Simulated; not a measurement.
**CsB2P3: one candidate of a structure search**

The task: take a trial cell of CsB2P3 to zero force and stress.

Method: DFT PBE, scalar-relativistic, plane waves, PAW.

### Step 1. The system as given

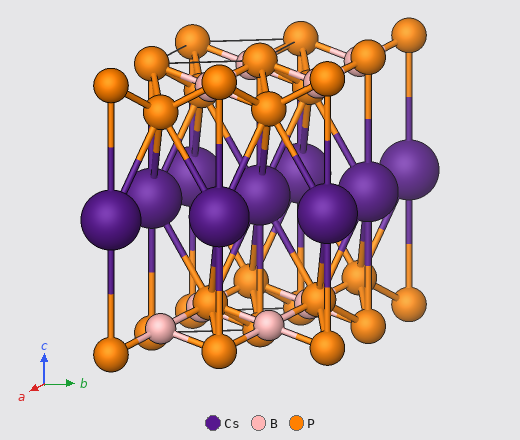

The starting structure, seen slightly off an axis (caesium purple, boron pink, phosphorus orange). 2×2×1 cells are drawn. Atoms on the faces are drawn again on the opposite ones.

Structure file:

```cif
data_structure
_symmetry_space_group_name_H-M 'P 1'
_symmetry_Int_Tables_number 1
_cell_length_a 3.0619
_cell_length_b 3.0619
_cell_length_c 7.7192
_cell_angle_alpha 90.000
_cell_angle_beta 90.000
_cell_angle_gamma 120.000
_cell_volume 62.67
loop_
_atom_site_label
_atom_site_type_symbol
_atom_site_fract_x
_atom_site_fract_y
_atom_site_fract_z
_atom_site_occupancy
Cs1 Cs 0.00000 0.00000 0.50000 1
B1 B 0.66667 0.33333 0.06524 1
B2 B 0.33333 0.66667 0.93476 1
P1 P 0.00000 0.00000 0.00000 1
P2 P 0.33333 0.66667 0.13047 1
P3 P 0.66667 0.33333 0.86953 1
```

A structure generator made this guess: close-packed anion layers stacked ABC|A, with sites between them filled layer by layer (P-3m1, No. 164). The dimensions are guesses.

### Step 2. The guess as it stands, on a coarse mesh

File input.yaml:

```yaml
crystal:
  lattice:
    - [3.06189644, 0.0, 0.0]
    - [-1.53094822, 2.6516801, 0.0]
    - [0.0, 0.0, 7.71918086]
  atoms:
    - { symbol: Cs, position: [0.0, 0.0, 0.5] }
    - { symbol: B, position: [0.66666667, 0.33333333, 0.06523702] }
    - { symbol: B, position: [0.33333333, 0.66666667, 0.93476298] }
    - { symbol: P, position: [0.0, 0.0, 0.0] }
    - { symbol: P, position: [0.33333333, 0.66666667, 0.13047404] }
    - { symbol: P, position: [0.66666667, 0.33333333, 0.86952596] }
basis:
  ecutwfc: 420
kpoints:
  mp_grid: { grid: [6, 6, 2] }
hamiltonian:
  xc: pbe
scf:
  occupations: { method: gaussian, width: 0.1 }
  lower_state_search: "off"
output:
  forces: true
  stress: true
  eigenvalues: true
```

The run is started by

```console
$ dft run input.yaml --threads 1 --pin off --max-ram 2048MiB --backend cpu --events-out ev --progress --plain --runs-dir out
```

Log, cut to the lines that bear on the results:

```text
Warning: RAYON_NUM_THREADS=1 ignored (pool sized by the plan → 1); use --threads N
[...]
Pseudopotentials: kind: paw
Pseudopotential: Cs, paw, valence charge 9, recommended cutoff 420 eV (normal), Cs.paw
Pseudopotential: B, paw, valence charge 3, recommended cutoff 420 eV (normal), B.paw
Pseudopotential: P, paw, valence charge 5, recommended cutoff 420 eV (normal), P.paw
Functional definition: PBE
[...]
Crystal: 6 atoms, lattice volume = 62.673 Å³
Basis set: ecut = 420 eV, 1225 PW (Γ), exchange–correlation on 48×48×108 points (8 copies of the dense FFT grid, shifted against one another)
Bands: 21, of which v1, the nominal top of the filled ones, is band 15 counted from 1 (14 counted from 0)
Symmetry: 12 space group operations
[...]
  atom   1  Cs     0.00000000     0.00000000     0.00000000
  atom   2  B     -0.00000000    -0.00000000    16.21606740
  atom   3  B     -0.00000000     0.00000000   -16.21606740
  atom   4  P     -0.00000000     0.00000000     0.00000000
  atom   5  P      0.00000000     0.00000000    22.53770325
  atom   6  P      0.00000000     0.00000000   -22.53770325
[...]
--- Stress (GPa, compression-positive) ---
      167.052065      -0.000000       0.000000
        0.000000     167.052065       0.000000
        0.000000       0.000000     168.466205
  P = ⅓ Tr σ = 167.5234 GPa (1675.234 kbar)
--- Band table (eV; the first three rows and the last of 14) ---
  k-point 0: bands = ["-8.3590", "-7.7611", "-0.0341", "5.6198", "6.7820", "6.7820", "6.9365", "8.5385", "8.5385", "10.4571", "10.4571", "12.5271", "15.4838", "15.9553", "15.9553", "16.1341", "17.9125", "17.9125", "19.7584", "20.3291", "22.1316"]
[...]
```

Wall time 6.5 s (1 thread of Intel Xeon at 2.80GHz (Skylake/Cascade Lake), shared host); peak memory 0.39 GiB.

The probe gives pressure 167.5 GPa, largest force 22.54 eV/Å, gap on this mesh none (metal). A cheap, loose relaxation comes first.

(Part 1 of 3 ends here.)
